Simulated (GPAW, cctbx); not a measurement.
# Structure factors of TlBi₂ by PBE, LDA, RPBE and r²SCAN

TlBi₂ in the hexagonal space group P6/mmm, a = 5.643 Å and c = 3.558 Å. The same cell was run with PBE, LDA, RPBE and r²SCAN in GPAW, and the bars show how far three structure factors of the conventional cell lie from those by PBE. The geometry is the one relaxed with PBE. Core electrons are frozen as in free atoms, for r²SCAN as in those by PBE.

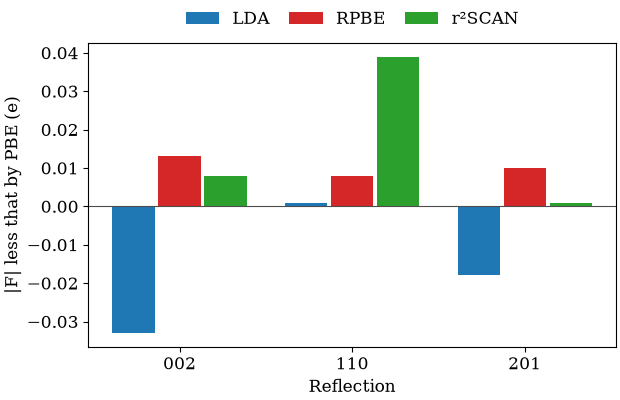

| functional | F(002) (e) | F(110) (e) | F(201) (e) |
| --- | --- | --- | --- |
| PBE | 190.105 | 214.689 | 131.173 |
| LDA | 190.072 | 214.690 | 131.155 |
| RPBE | 190.118 | 214.697 | 131.183 |
| r²SCAN | 190.113 | 214.728 | 131.174 |

The largest difference is 0.039 e, by r²SCAN on 110. For comparison, bonding itself changes |F| of 110 by −0.097 e with PBE, so the functional matters on that scale.

Values given without a source come from calculations.

Measured cost of the runs behind these results (TlBi2), on shared hosts:

| program | run | level | atoms | k-mesh | cutoff | hardware | runs | wall time |
| --- | --- | --- | --- | --- | --- | --- | --- | --- |
| GPAW | SCF and density | PBE | 3 | 7×5×5 | 450 eV | 4 MPI ranks of Intel Xeon at 2.50GHz (Skylake/Cascade Lake) | 1 | 27 s |
| cctbx | structure factors | – | – | – | – | 1 thread of Intel Xeon at 2.50GHz (Skylake/Cascade Lake) | 4 | 0.57 to 2.3 s each |
| GPAW | SCF and density | LDA | 3 | 7×5×5 | 450 eV | 4 MPI ranks of Intel Xeon at 2.50GHz (Skylake/Cascade Lake) | 1 | 26 s |
| GPAW | SCF and density | RPBE | 3 | 7×5×5 | 450 eV | 4 MPI ranks of Intel Xeon at 2.50GHz (Skylake/Cascade Lake) | 1 | 26 s |
| GPAW | SCF and density | r2SCAN | 3 | 7×5×5 | 450 eV | 4 MPI ranks of Intel Xeon at 2.50GHz (Skylake/Cascade Lake) | 1 | 65 s |

Each time is that of one step. Some steps read the files of earlier runs, which need not all be listed here.
